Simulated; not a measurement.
# Run report: WS$_{3}$, single-point calculation

WS$_{3}$ (8 atoms in the cell), computed with DFT PBE, scalar-relativistic, plane waves, PAW, no spin polarisation.

The structure was made by swapping elements on the sites of another compound; it need not be a known phase. It belongs to a series of runs on one base structure; here: A15 type (Pm-3n, No. 223). Figures and captions count atoms from 1; the log counts them from 0 in places.

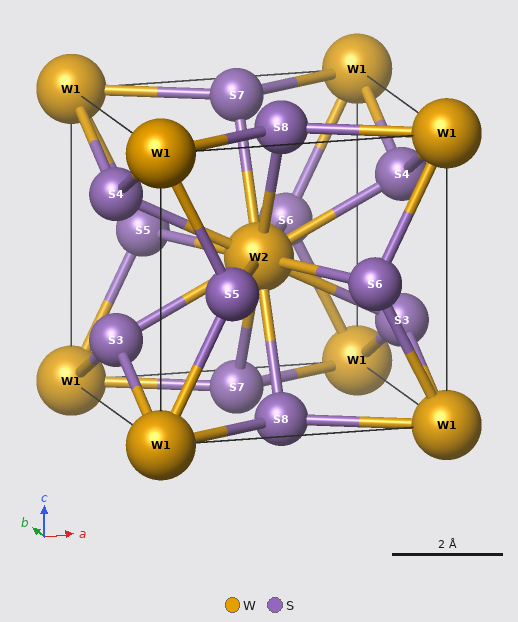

*The input geometry (ball-and-stick view of the cell of the calculation, seen slightly off an axis; atoms are numbered from 1 in the order of the input).*

### Input
```yaml
crystal:
  lattice:
    - [5.4742840046, 0.0, 0.0]
    - [0.0, 5.4742840046, 0.0]
    - [0.0, 0.0, 5.4742840046]
  atoms:
    - { symbol: W, position: [0.0, 0.0, 0.0] }
    - { symbol: W, position: [0.5, 0.5, 0.5] }
    - { symbol: S, position: [0.0, 0.5, 0.25] }
    - { symbol: S, position: [0.0, 0.5, 0.75] }
    - { symbol: S, position: [0.25, 0.0, 0.5] }
    - { symbol: S, position: [0.75, 0.0, 0.5] }
    - { symbol: S, position: [0.5, 0.75, 0.0] }
    - { symbol: S, position: [0.5, 0.25, 0.0] }
basis:
  ecutwfc: 420
kpoints:
  mp_grid: { grid: [4, 4, 4] }
hamiltonian:
  xc: pbe
scf:
  occupations: { method: gaussian, width: 0.1 }
  lower_state_search: "off"
output:
  forces: true
  stress: true
  eigenvalues: true
```

Run on 1 thread of Arm Neoverse V2, 128 GiB of memory available, shared host.

Command:
```bash
dft run input.yaml --threads 1 --pin off --max-ram 2560MiB --backend cpu --events-out ev --progress --plain --runs-dir out
```

### Output
```
Engine: dft, aarch64-unknown-linux-gnu
Pseudopotentials: kind: paw
Pseudopotential: W, paw, valence charge 14, recommended cutoff 420 eV (normal), W.paw
Pseudopotential: S, paw, valence charge 6, recommended cutoff 420 eV (normal), S.paw
Functional definition: PBE
  parameter kappa = 0.804
  parameter beta = 0.06672455060314922
  exchange = pbe_x(kappa = kappa, mu = beta*pi^2/3)
  correlation = pbe_c(beta = beta)
Crystal: 8 atoms, lattice volume = 164.052 Å³
Basis set: ecut = 420 eV, 3191 PW (Γ), exchange–correlation on 80×80×80 points (8 copies of the dense FFT grid, shifted against one another)
Bands: 40, of which v1, the nominal top of the filled ones, is band 32 counted from 1 (31 counted from 0)
Symmetry: 48 space group operations
Space group: Pm-3n (ITA 223), of the structure as read, at distance tolerance 5.5e-5 Å
k-points: 10 of 64
Non-local potential: W, projectors of the file, l = 0: 3, l = 1: 2, l = 2: 2, l = 3: 1
Non-local potential: S, projectors of the file, l = 0: 2, l = 1: 2, l = 2: 2
PAW form: soft (Blöchl's): semilocal exchange-correlation on the pseudo side does not see the compensation charge
PAW one-centre angular grid: W, 590 points (default); XC on 64 Gauss nodes
PAW one-centre angular grid: S, 110 points (default); XC on 64 Gauss nodes
Initial density: superposition of atomic densities (neutral atoms: chi_scale 0, normalization atom), corrected by the library's trained network
Initial wavefunctions: pseudopotential atomic-orbital guess
Functional: x = pbe(κ = 0.804, μ = 0.2195149727645171), c = pbe(β = 0.06672455060314922)
SCF iter   1: F=—  HF=-26173.335252 eV  |F-HF|=—  |Δ(HF+E_count)|=         —  Δρ=5.96e-3  dr2=1.27e-1  ethr=1.77e-3  ⟨swp⟩=5.2  Hψ=1539  notcnv=0
preconditioner: auto → Kerker (q_TF=auto, 2.332 Å⁻¹)  [metal: Δε(μ)=0.106 eV  Ē_g=6.210 eV  σ=0.100 eV  W_gap=0.49  n_scr=32 (ndim 8)  ℏωp=20.1 eV  f_vac=0.000  D(μ)=7.52/eV (n_scr^D=80)]
SCF iter   2: F=—  HF=-26173.329595 eV  |F-HF|=—  |Δ(HF+E_count)|=   5.66e-3  Δρ=3.13e-3  dr2=3.29e-2  ethr=1.99e-4  ⟨swp⟩=1.0  Hψ=480  notcnv=0
preconditioner: auto → Resta (q_TF=auto, 2.332 Å⁻¹)  ε∞=11.5  [insulator: Δε(μ)=0.110 eV  Ē_g=6.194 eV  σ=0.100 eV  W_gap=0.50  n_scr=32 (ndim 8)  ℏωp=20.1 eV  f_vac=0.000  D(μ)=7.44/eV (n_scr^D=80)  ε∞_Penn≈11.5]
SCF iter   3: F=—  HF=-26173.328763 eV  |F-HF|=—  |Δ(HF+E_count)|=   8.32e-4  Δρ=2.73e-4  dr2=6.92e-5  ethr=5.14e-5  ⟨swp⟩=1.9  Hψ=417  notcnv=0
SCF iter   4: F=—  HF=-26173.329473 eV  |F-HF|=—  |Δ(HF+E_count)|=   7.10e-4  Δρ=7.84e-5  dr2=1.93e-5  ethr=1.08e-7  ⟨swp⟩=2.0  Hψ=628  notcnv=0
SCF iter   5: F=—  HF=-26173.329473 eV  |F-HF|=—  |Δ(HF+E_count)|=   1.10e-7  Δρ=1.18e-5  dr2=3.10e-7  ethr=3.01e-8  ⟨swp⟩=2.0  Hψ=439  notcnv=0
SCF iter   6: F=-26173.329473 eV  HF=-26173.329473 eV  |F-HF|=2.59e-9  |Δ(HF+E_count)|=   1.61e-7  Δρ=1.98e-6  dr2=6.09e-9  ethr=1.56e-10  ⟨swp⟩=7.3  Hψ=1695  notcnv=0
SCF 1 converged in 6 iterations: F = -26173.329473 eV  dr2 = 6.09e-9
  greatest PAW one-centre occupation: 0.999 electrons in one spin orbital (limit 2), on the W atom at site 1 (counted from 0), in its partial waves of l = 0
```

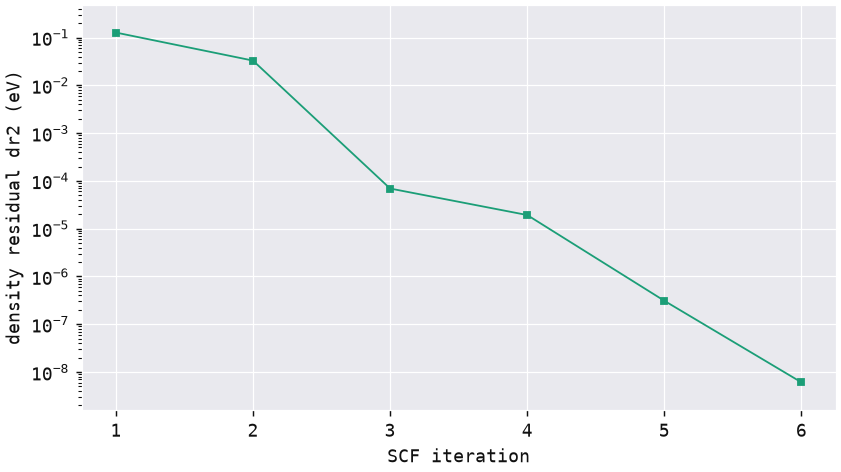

*Convergence of the self-consistent field: density residual dr2 against the SCF iteration.*

The residual falls at every step.

```
SCF converged after 6 iterations
Free energy (F): -26173.329473 eV
Harris-Foulkes:  -26173.329473 eV  (|F-HF|=2.59e-9)
Internal energy: -26173.292998 eV  (E = F + TS)
E sigma→0 (E₀):  -26173.311235 eV
Entropy (-TS):   -0.036476 eV (-4.559 meV/atom)
Fermi energy:    8.912460 eV
--- Per-component energies (eV) ---
  E_band       = -463.418223
  E_kinetic    = 1487.779628
  E_local      = -2662.583915  (includes V_loc(G=0)·N_el)
  E_nonlocal   = 178.377946
  E_hartree    = 890.913920
  E_xc         = -1091.694556
  E_vxc        = -969.545034  (∫ρ·V_xc dr)
  E_paw        = -20725.172084  (= ΣΔE_a)
  E_vpaw       = -279.272847  (= ΣTr[D̂ρ^β])
  E_aug_tail   = -0.000111  (compensation charges beyond the density's cutoff)
  E_ewald      = -4250.913827
  E_smearing   = -0.036476  (= −TS)
  E_closure    = -0.000000  (closes the sum)
  Σ components = -26173.329473   (vs F -26173.329473, Δ=0.00e0)
--- Forces (eV/Å), atoms counted from 1 ---
  atom   1  W      0.00000000    -0.00000000     0.00000000
  atom   2  W      0.00000000     0.00000000     0.00000000
  atom   3  S      0.00000000     0.00000000     0.00000000
  atom   4  S     -0.00000000     0.00000000     0.00000000
  atom   5  S      0.00000000    -0.00000000     0.00000000
  atom   6  S      0.00000000     0.00000000     0.00000000
  atom   7  S      0.00000000    -0.00000000     0.00000000
  atom   8  S     -0.00000000     0.00000000     0.00000000
  max |Σ_I F_I| component: 5.44e-17 eV/Å
--- Stress (GPa, compression-positive) ---
      -22.856953       0.000000      -0.000000
       -0.000000     -22.856953       0.000000
        0.000000       0.000000     -22.856953
  P = ⅓ Tr σ = -22.8570 GPa (-228.570 kbar)
--- Band table (eV; the first three rows and the last of 10) ---
  k-point 0: bands = ["-66.5046", "-66.5046", "-30.5896", "-30.5896", "-30.5896", "-30.5882", "-30.5882", "-30.5882", "-5.7985", "-4.1879", "-4.1879", "-2.5229", "-2.5229", "-2.5229", "3.1025", "3.1025", "3.4056", "4.1000", "4.1000", "4.1000", "5.2268", "5.2268", "5.2268", "6.7943", "6.7943", "6.7943", "7.0292", "7.0292", "7.0292", "8.8308", "8.8308", "9.4431", "9.4431", "9.7336", "10.2754", "10.2754", "10.2754", "10.3690", "10.6423", "10.6423"]
  k-point 1: bands = ["-66.5046", "-66.5046", "-30.5895", "-30.5894", "-30.5894", "-30.5885", "-30.5884", "-30.5884", "-5.5889", "-4.4398", "-4.0079", "-2.8897", "-2.5297", "-2.5297", "2.8939", "3.1739", "3.8362", "3.8362", "4.1678", "4.7997", "5.4105", "5.6469", "5.6469", "5.8256", "6.5024", "6.8691", "6.8691", "7.2729", "7.2729", "8.4828", "8.8477", "9.3815", "9.3940", "9.5515", "9.5515", "10.0196", "10.1823", "10.2668", "10.2668", "10.3185"]
  k-point 2: bands = ["-66.5046", "-66.5046", "-30.5891", "-30.5891", "-30.5889", "-30.5889", "-30.5889", "-30.5889", "-5.0407", "-5.0407", "-3.5220", "-3.5220", "-2.5365", "-2.5365", "3.0232", "3.0232", "3.6617", "3.6617", "5.0825", "5.0825", "5.9053", "5.9053", "5.9393", "5.9393", "6.3436", "6.3436", "6.9493", "6.9493", "8.0298", "8.0298", "8.4306", "8.4306", "9.1311", "9.1311", "9.6208", "9.6208", "10.0393", "10.0393", "10.4425", "10.4425"]
  k-point 9: bands = ["-66.5046", "-66.5046", "-30.5891", "-30.5891", "-30.5891", "-30.5891", "-30.5891", "-30.5891", "-3.8581", "-3.8581", "-3.8581", "-3.8581", "-3.8581", "-3.8581", "2.8553", "2.8553", "5.9551", "5.9551", "5.9551", "5.9551", "5.9551", "5.9551", "6.1104", "6.1104", "6.1104", "6.1104", "6.7757", "6.7757", "6.7757", "6.7757", "6.7757", "6.7757", "9.3422", "9.3422", "9.3422", "9.3422", "9.3422", "9.3422", "10.5486", "10.5486"]
```

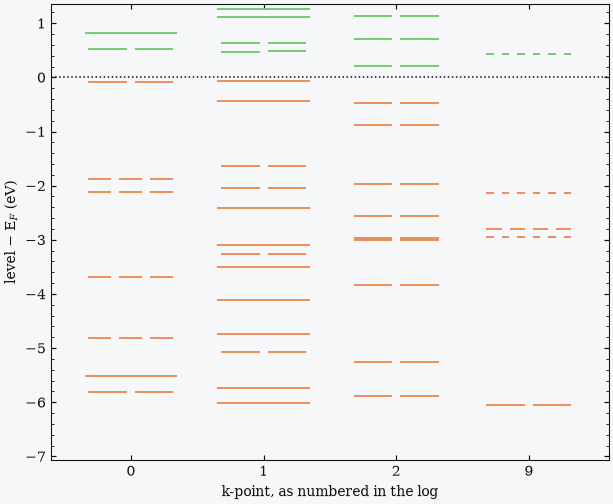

*Kohn–Sham levels near the Fermi level (dotted) at the few k-points that the log prints; levels within 0.02 eV of each other stand side by side.*

The system is metallic on the full mesh.

### Summary

```json
{"quantity": "outcome", "value": "converged"}
{"quantity": "space group (tolerance 0.01 Å)", "value": "Pm-3n (223)"}
{"quantity": "electrons treated", "value": "64"}
{"quantity": "free energy", "value": "−26173.3295 eV"}
{"quantity": "Fermi energy", "value": "8.912 eV"}
{"quantity": "gap on the k-point mesh", "value": "none (metallic)"}
{"quantity": "pressure", "value": "−22.86 GPa"}
{"quantity": "largest force (length of the vector)", "value": "under 0.001 eV/Å"}
{"quantity": "wall time", "value": "3.7 s"}
{"quantity": "peak memory", "value": "0.38 GiB"}
```

### Remarks

Spin–orbit coupling is left out, which matters for W. The cell is under a tension of 23 GPa at this level, so it is not at its equilibrium volume.
